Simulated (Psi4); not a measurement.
Run report: CH2FNSi, single-point calculation

System: CH2FNSi.
Method: MP2/cc-pVTZ, RHF (Psi4 1.11).

The geometry was optimised with SVWN-RPA/def2-SVP (4 decimals).

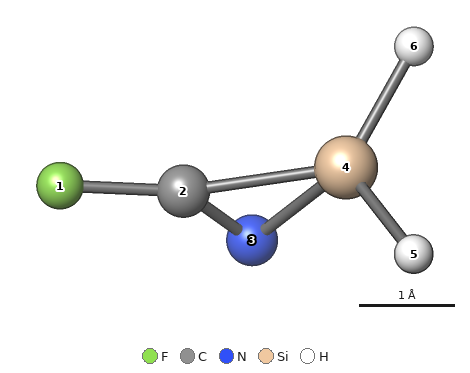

*The structure (ball-and-stick view, seen at a tilt; atoms are numbered from 1 in the order of the input).*

Bond lengths as drawn: C–F 1.30 Å, C–N 1.26 Å, C–Si 1.78 Å, H–Si 1.49 Å and N–Si 1.83 Å.

**Input file (job.py)**
```python
import psi4
from rdkit import Chem

psi4.set_memory(1600000000)
psi4.set_num_threads(1)
psi4.set_output_file('psi4.out', False)

rd = Chem.SDMolSupplier('ch2fnsi.sdf', removeHs=False, sanitize=False)[0]
xyz = rd.GetConformer().GetPositions()
atoms = '\n'.join(f'{a.GetSymbol()} {x:.4f} {y:.4f} {z:.4f}' for a, (x, y, z) in zip(rd.GetAtoms(), xyz))
geom = psi4.geometry('0 1\n' + atoms + '')

psi4.set_options({
    'basis': 'cc-pVTZ',
    'reference': 'rhf',
    'freeze_core': True,
})

e, wfn = psi4.energy("mp2", return_wfn=True)
print(f'total energy {e:.8f} hartree = {e * 27.211386:.5f} eV')
for k, v in sorted(psi4.core.scalar_variables().items()):
    print(f'{k:45s} {v:18.10f}')
```

**File ch2fnsi.sdf**
```

     RDKit          3D

  6  6  0  0  0  0  0  0  0  0999 V2000
    1.4220   -1.6049    0.8505 F   0  0  0  0  0  0  0  0  0  0  0  0
    0.5070   -0.8335    0.3337 C   0  0  0  0  0  0  0  0  0  0  0  0
   -0.6342   -1.1251   -0.1269 N   0  0  0  0  0  0  0  0  0  0  0  0
   -0.2755    0.6672   -0.2318 Si  0  0  0  0  0  4  0  0  0  0  0  0
    0.0034    1.2396   -1.5823 H   0  0  0  0  0  0  0  0  0  0  0  0
   -1.0045    1.5751    0.7028 H   0  0  0  0  0  0  0  0  0  0  0  0
  2  1  1  0
  3  2  2  0
  4  3  1  0
  4  2  1  0
  5  4  1  0
  6  4  1  0
M  END
$$$$
```

Hardware: 1 thread of Intel Xeon Gold (Sapphire Rapids), 64 GiB of memory available, shared host.

Command:
```bash
python job.py
```

**The program's output**
```
Psi4 1.11 release

    SCF Algorithm Type (re)set to DF.

   => Loading Basis Set <=

    Name: CC-PVTZ
    Role: ORBITAL
    Keyword: BASIS

         ---------------------------------------------------------
                                   SCF
                              RHF Reference
                        1 Threads,   1525 MiB Core
         ---------------------------------------------------------

  ==> Geometry <==

    Molecular point group: c1
    Full point group: C1

    Geometry (in Angstrom), charge = 0, multiplicity = 1:

       Center              X                  Y                   Z               Mass
    ------------   -----------------  -----------------  -----------------  -----------------
         F            1.215284906133    -1.141603731146     0.703633447800    18.998403162730
         C            0.300284906133    -0.370203731146     0.186833447800    12.000000000000
         N           -0.840915093867    -0.661803731146    -0.273766552200    14.003074004430
         SI          -0.482215093867     1.130496268854    -0.378666552200    27.976926534650
         H           -0.203315093867     1.702896268854    -1.729166552200     1.007825032230
         H           -1.211215093867     2.038396268854     0.555933447800     1.007825032230

  Running in c1 symmetry.

  Rotational constants: A =      0.67290  B =      0.14186  C =      0.12262 [cm^-1]
  Rotational constants: A =  20173.09882  B =   4252.94113  C =   3675.94340 [MHz]
  Nuclear repulsion =  146.350965763056735

  Charge       = 0
  Multiplicity = 1
  Electrons    = 38
  Nalpha       = 19
  Nbeta        = 19

  ==> Algorithm <==

  SCF Algorithm Type is DF.
  DIIS enabled.
  MOM disabled.
  Fractional occupation disabled.
  Guess Type is SAD.
  Energy threshold   = 1.00e-08
  Density threshold  = 1.00e-08
  Integral threshold = 1.00e-12

  ==> Primary Basis <==

  Basis Set: CC-PVTZ
    Blend: CC-PVTZ
    Number of shells: 54
    Number of basis functions: 152
    Number of Cartesian functions: 174
    Spherical Harmonics?: true
    Max angular momentum: 3

   => Loading Basis Set <=

    Name: (CC-PVTZ AUX)
    Role: JKFIT
    Keyword: DF_BASIS_SCF

  ==> Integral Setup <==

  DFHelper Memory: AOs need 0.076 GiB; user supplied 1.118 GiB.
  SCF_SUBTYPE=INCORE selected. In-core MEM_DF algorithm will be used.
  Using in-core AOs.

  ==> MemDFJK: Density-Fitted J/K Matrices <==

    J tasked:                   Yes
    K tasked:                   Yes
    wK tasked:                   No
    Memory [MiB]:              1144
    Algorithm:                 Core
    Schwarz Cutoff:           1E-12
    Mask sparsity (%):       2.8220
    Fitting Condition:        1E-10

   => Auxiliary Basis Set <=

  Basis Set: (CC-PVTZ AUX)
    Blend: CC-PVTZ-JKFIT
    Number of shells: 132
    Number of basis functions: 418
    Number of Cartesian functions: 503
    Spherical Harmonics?: true
    Max angular momentum: 4

  Minimum eigenvalue in the overlap matrix is 1.0211805030E-03.
  Reciprocal condition number of the overlap matrix is 1.7770576822E-04.
    Using symmetric orthogonalization.

  ==> Pre-Iterations <==

  SCF Guess: Superposition of Atomic Densities via on-the-fly atomic UHF (no occupation information).

   -------------------------
    Irrep   Nso     Nmo
   -------------------------
     A        152     152
   -------------------------
    Total     152     152
   -------------------------

  ==> Iterations <==

                           Total Energy        Delta E     RMS |[F,P]|

   @DF-RHF iter SAD:  -481.24638823944719   -4.81246e+02   0.00000e+00
   @DF-RHF iter   1:  -481.76325468342145   -5.16866e-01   3.10141e-03 DIIS/ADIIS
   @DF-RHF iter   2:  -481.81621491004421   -5.29602e-02   2.32544e-03 DIIS/ADIIS
   @DF-RHF iter   3:  -481.86739407179891   -5.11792e-02   2.83000e-04 DIIS/ADIIS
   @DF-RHF iter   4:  -481.86890704495471   -1.51297e-03   1.17325e-04 DIIS/ADIIS
   @DF-RHF iter   5:  -481.86911647348603   -2.09429e-04   3.64396e-05 DIIS
   @DF-RHF iter   6:  -481.86915471666816   -3.82432e-05   1.60507e-05 DIIS
   @DF-RHF iter   7:  -481.86916501216700   -1.02955e-05   6.43457e-06 DIIS
   @DF-RHF iter   8:  -481.86916648950250   -1.47734e-06   2.26732e-06 DIIS
   @DF-RHF iter   9:  -481.86916672877277   -2.39270e-07   6.60045e-07 DIIS
   @DF-RHF iter  10:  -481.86916674990221   -2.11294e-08   2.06191e-07 DIIS
   @DF-RHF iter  11:  -481.86916675196466   -2.06245e-09   5.34977e-08 DIIS
   @DF-RHF iter  12:  -481.86916675210301   -1.38357e-10   1.49609e-08 DIIS
   @DF-RHF iter  13:  -481.86916675211091   -7.90124e-12   2.92416e-09 DIIS
  Energy and wave function converged.

  ==> Post-Iterations <==

    Orbital Energies [Eh]
    ---------------------

    Doubly Occupied:

       1A    -68.836729     2A    -26.335256     3A    -15.571985
       4A    -11.362078     5A     -6.180847     6A     -4.288165
       7A     -4.287305     8A     -4.286413     9A     -1.662617
      10A     -1.246850    11A     -0.845052    12A     -0.769199
      13A     -0.719563    14A     -0.688182    15A     -0.631693
      16A     -0.544608    17A     -0.524302    18A     -0.446459
      19A     -0.384710

    Virtual:

      20A      0.077378    21A      0.136140    22A      0.148623
      23A      0.155046    24A      0.229123    25A      0.231467
      26A      0.287063    27A      0.299483    28A      0.335500
      29A      0.370593    30A      0.378555    31A      0.397797
      32A      0.425345    33A      0.437184    34A      0.491499
      35A      0.532846    36A      0.552077    37A      0.597349
      38A      0.633760    39A      0.678879    40A      0.712616
      41A      0.759549    42A      0.769748    43A      0.821020
      44A      0.860298    45A      0.869668    46A      0.899973
      47A      0.933744    48A      0.956571    49A      1.012687
      50A      1.048230    51A      1.058831    52A      1.085301
      53A      1.136453    54A      1.146824    55A      1.189849
      56A      1.193828    57A      1.282176    58A      1.308207
      59A      1.316946    60A      1.332297    61A      1.381311
      62A      1.407776    63A      1.436595    64A      1.475516
      65A      1.546424    66A      1.562468    67A      1.631584
      68A      1.666230    69A      1.686905    70A      1.732918
      71A      1.744746    72A      1.780153    73A      1.830197
      74A      1.893848    75A      1.992012    76A      2.106281
      77A      2.190751    78A      2.305381    79A      2.336100
      80A      2.468685    81A      2.600707    82A      2.622236
      83A      2.718306    84A      2.724869    85A      2.740031
      86A      2.857683    87A      2.866484    88A      2.976792
      89A      3.111282    90A      3.177522    91A      3.198786
      92A      3.261027    93A      3.270831    94A      3.372213
      95A      3.373738    96A      3.385730    97A      3.396157
      98A      3.512406    99A      3.548369   100A      3.552015
     101A      3.629134   102A      3.671797   103A      3.701043
     104A      3.761358   105A      3.784977   106A      3.810337
     107A      3.812747   108A      3.875749   109A      3.932089
     110A      4.014995   111A      4.136002   112A      4.145483
     113A      4.205166   114A      4.215267   115A      4.246340
     116A      4.267120   117A      4.317175   118A      4.378938
     119A      4.432269   120A      4.476221   121A      4.685860
     122A      4.706970   123A      4.773098   124A      4.843453
     125A      4.942924   126A      5.175026   127A      5.179248
     128A      5.264738   129A      5.318145   130A      5.396642
     131A      5.409819   132A      5.506542   133A      5.565828
     134A      5.737868   135A      5.913884   136A      6.004797
     137A      6.429808   138A      7.374284   139A      7.375289
     140A      7.504852   141A      7.531426   142A      7.747751
     143A      7.903834   144A      8.085632   145A      8.342924
     146A      8.922708   147A      8.935698   148A      9.406876
     149A      9.487808   150A      9.801474   151A     12.302367
     152A     12.721170

    Final Occupation by Irrep:
              A
    DOCC [    19 ]
    NA   [    19 ]
    NB   [    19 ]

  @DF-RHF Final Energy:  -481.86916675211091

   => Energetics <=

    Nuclear Repulsion Energy =            146.3509657630567347
    One-Electron Energy =                -957.2162355418485049
    Two-Electron Energy =                 328.9961030266808848
    Total Energy =                       -481.8691667521109139

Computation Completed

Properties will be evaluated at   0.000000,   0.000000,   0.000000 [a0]

Properties computed using the SCF density matrix

 Multipole Moments:

 ------------------------------------------------------------------------------------
     Multipole            Electronic (a.u.)      Nuclear  (a.u.)        Total (a.u.)
 ------------------------------------------------------------------------------------

 L = 1.  Multiply by 2.5417464519 to convert [e a0] to [Debye]
 Dipole X            :          2.5399122           -2.4805935            0.0593187
 Dipole Y            :         -3.2974545            4.6108528            1.3133983
 Dipole Z            :          1.6044794           -1.7711061           -0.1666267
 Magnitude           :                                                    1.3252540

 ------------------------------------------------------------------------------------

	total time  =          1 seconds =       0.02 minutes

  //>>>>>>>>>>>>>>>>>>>>>>>>>>>>>>>>>>>//
  //               DFMP2               //
  //<<<<<<<<<<<<<<<<<<<<<<<<<<<<<<<<<<<//

   => Loading Basis Set <=

    Name: (CC-PVTZ AUX)
    Role: RIFIT
    Keyword: DF_BASIS_MP2

	 --------------------------------------------------------
	                          DF-MP2
	      2nd-Order Density-Fitted Moller-Plesset Theory
	              RMP2 Wavefunction,   1 Threads

	 --------------------------------------------------------

   => Auxiliary Basis Set <=

  Basis Set: (CC-PVTZ AUX)
    Blend: CC-PVTZ-RI
    Number of shells: 121
    Number of basis functions: 425
    Number of Cartesian functions: 529
    Spherical Harmonics?: true
    Max angular momentum: 4

	 --------------------------------------------------------
	                 NBF =   152, NAUX =   425
	 --------------------------------------------------------
	   CLASS    FOCC     OCC    AOCC    AVIR     VIR    FVIR
	   PAIRS       8      19      11     133     133       0
	 --------------------------------------------------------

	-----------------------------------------------------------
	 ==================> DF-MP2 Energies <====================
	-----------------------------------------------------------
	 Reference Energy          =    -481.8691667521109139 [Eh]
	 Singles Energy            =      -0.0000000000000000 [Eh]
	 Same-Spin Energy          =      -0.1780552225051241 [Eh]
	 Opposite-Spin Energy      =      -0.5356818952261302 [Eh]
	 Correlation Energy        =      -0.7137371177312544 [Eh]
	 Total Energy              =    -482.5829038698421414 [Eh]
	-----------------------------------------------------------
	 ================> DF-SCS-MP2 Energies <==================
	-----------------------------------------------------------
	 SCS Same-Spin Scale       =       0.3333333333333333 [-]
	 SCS Opposite-Spin Scale   =       1.2000000000000000 [-]
	 SCS Same-Spin Energy      =      -0.0593517408350414 [Eh]
	 SCS Opposite-Spin Energy  =      -0.6428182742713562 [Eh]
	 SCS Correlation Energy    =      -0.7021700151063975 [Eh]
	 SCS Total Energy          =    -482.5713367672173035 [Eh]
	-----------------------------------------------------------

	total time  =          1 seconds =       0.02 minutes
```

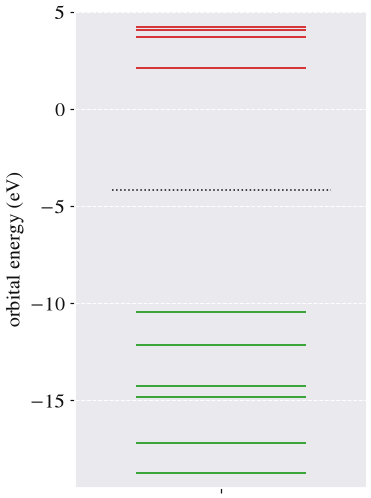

*Orbital energies near the frontier (SCF reference); the dotted line parts filled from empty levels, and levels within 0.02 eV of each other stand side by side.*

Highest filled −10.47 eV, lowest empty 2.11 eV, 12.58 eV apart.

**Key numbers**

- outcome: converged
- total energy: −482.582904 hartree
- SCF energy: −481.869167 hartree
- MP2 energy: −482.582904 hartree
- correlation energy: −0.713737 hartree
- basis functions: 152
- HOMO of the SCF reference: −10.47 eV
- LUMO of the SCF reference: 2.11 eV
- wall time: 2.8 s
- peak memory: 0.38 GiB
